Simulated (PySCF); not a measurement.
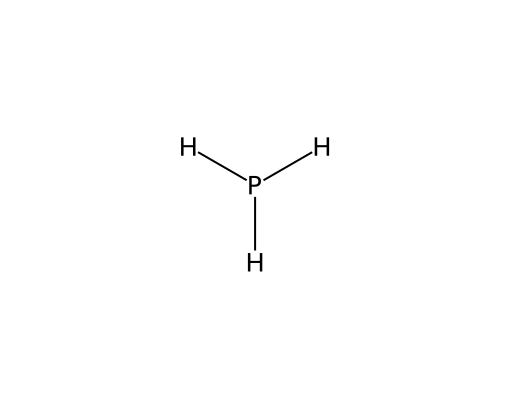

2D structure.

**Transcribe the drawing into SMILES.**

P

**Give the formula, hydrogens included.**

PH3.

**An optimisation with PBE/def2-TZVP gave a structure of which point group?**

C3v.

The parts below concern this one geometry. Atoms keep their numbers from picture to picture. The computed structure is the end point of a PBE/def2-TZVP optimisation.

Shape

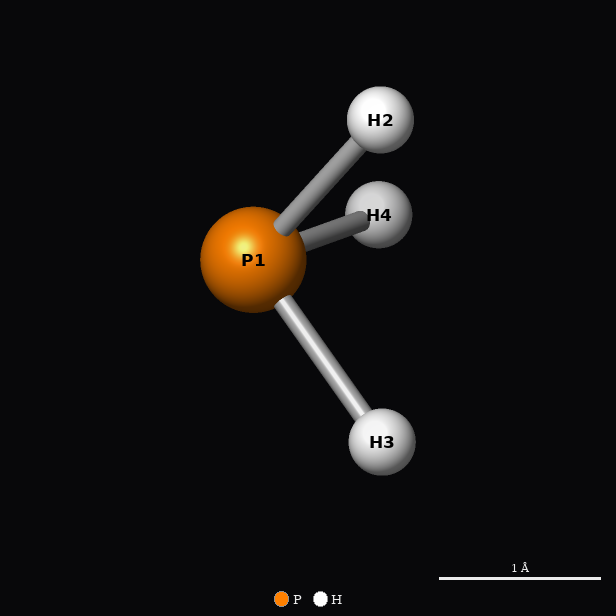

The atoms are numbered.

Give the bond lengths.

```csv
bond,length (Å),order
P1–H2,1.431,single
P1–H3,1.431,single
P1–H4,1.431,single
```

Vibrations

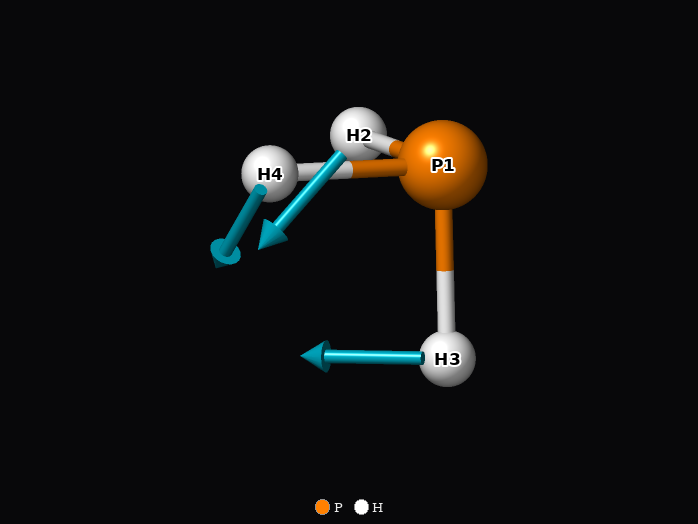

The arrows show one normal mode. Harmonic vibrations computed with RKS-based PBE, P def2-TZVP, H def2-TZVP; non-relativistic; density fitting (PySCF 2.14.0) at a stationary point of the same level.

**What kind of motion is it?**

Mostly H–P–H bending.

**Estimate its harmonic wavenumber.**

978 cm⁻¹, symmetry a1 in C3v, infrared intensity 14 km/mol; it is mode 1 of 6 counted from the lowest.

Dipole moment

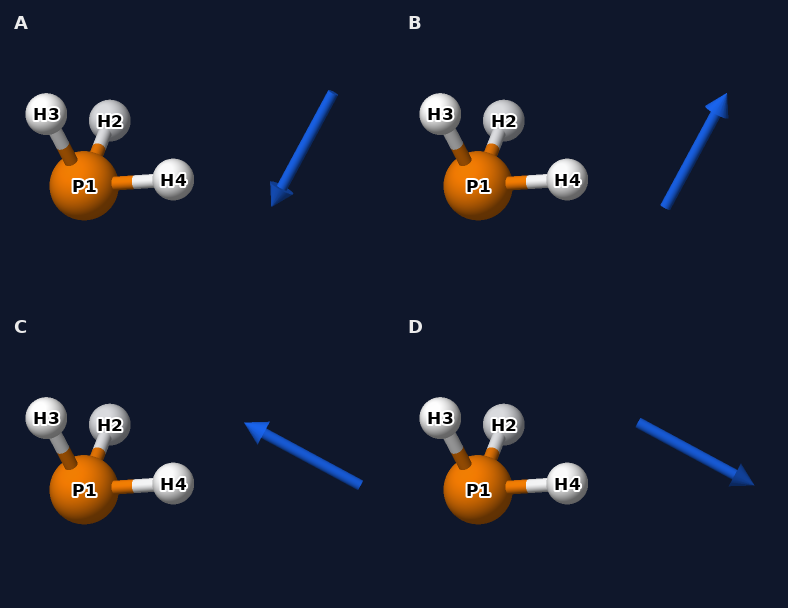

The same molecule four times, each with an arrow. Level of theory: RKS-based PBE, P def2-TZVP, H def2-TZVP; non-relativistic; density fitting (PySCF 2.14.0).

**Which arrow points along the dipole moment, from the negative to the positive end?**

B. The dipole moment is 0.65 D; it points from the side of P1 to the side of H2, H3, H4 (the outermost atoms at the two ends).

Charges

The questions are on Mulliken charges. Properties computed with RKS-based PBE, P def2-TZVP, H def2-TZVP; non-relativistic; density fitting (PySCF 2.14.0).

Give the Mulliken charges atom by atom.

```
atom  value (e)
  P1      −0.25
  H2       0.08
  H3       0.08
  H4       0.08
```

Thermal motion

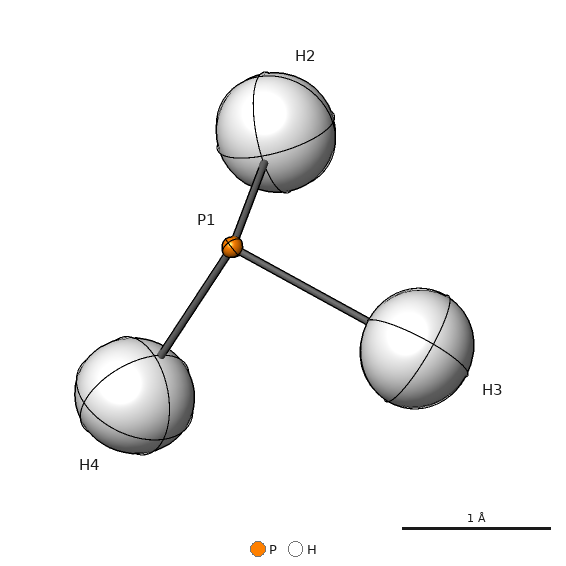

Displacement ellipsoids at the 50 % level, enlarged 3 times, from the internal vibrations of the free molecule (harmonic, no overall translation or rotation; no half-axis is drawn under 0.075 Å). Vibrations computed with RKS-based PBE, P def2-TZVP, H def2-TZVP; non-relativistic; density fitting (PySCF 2.14.0). Temperature: 400 K.

**Which atom moves most?**

H2, H3, H4, with U_eq = 0.0077 Å².

Give the displacement parameters, one line for each set of equivalent atoms.

```json
{"atom": "P1", "U_eq (Å²)": "0.00003", "rms amplitudes (Å)": "0.004, 0.004, 0.007"}
{"atom": "H2, H3, H4", "U_eq (Å²)": "0.0077", "rms amplitudes (Å)": "0.083, 0.089, 0.090"}
```

Mulliken values depend strongly on the basis set and can even reverse the polarity of a bond.

Run time: the PySCF run behind this (4 atoms in its input) needed 10 s of wall time on 2 threads of Arm Neoverse N1. The host was shared with other jobs.
